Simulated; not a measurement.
```sh
dft run in.yaml --threads 2 --pin off --events-out ev --progress --plain --max-ram 4352MiB
```

```yaml
crystal:
  periodic: [false, false, false]
  atoms:
    - {symbol: C, position_ang: [-0.523037, 1.325794, -0.002190]}
    - {symbol: B, position_ang: [0.275761, -1.070886, -1.245404]}
    - {symbol: C, position_ang: [0.762249, -0.988803, 0.301164]}
    - {symbol: O, position_ang: [-0.251465, -0.161830, -0.285970]}
    - {symbol: H, position_ang: [-0.826026, 1.650839, -1.013488]}
    - {symbol: H, position_ang: [-1.464990, 1.243780, 0.572756]}
    - {symbol: H, position_ang: [0.369391, -1.583240, 1.125337]}
    - {symbol: H, position_ang: [1.658116, -0.415652, 0.547794]}
basis:
  gaussian: {orbitals: "def2-TZVPPD.json"}
total_charge: -1
hamiltonian: {xc: pbe, dispersion: d4}
```

Describe the molecule in this file.

Formula C2H4BO(-). The point group is C1. Coordination, clear cases only: 1 C trigonal pyramidal.

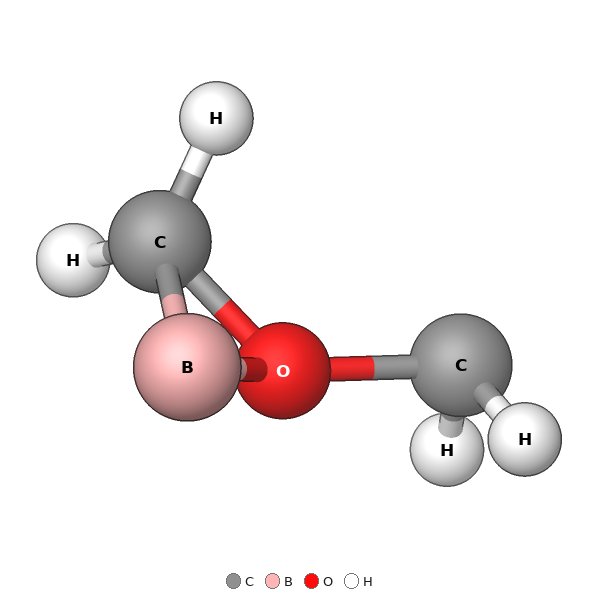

Time and hardware: the PBE-D4/def2-TZVPPD run behind this (8 atoms in its input) took 2.4 s (wall time) on 2 threads of Arm Neoverse V2. The host was shared with other jobs. The program was a development build.
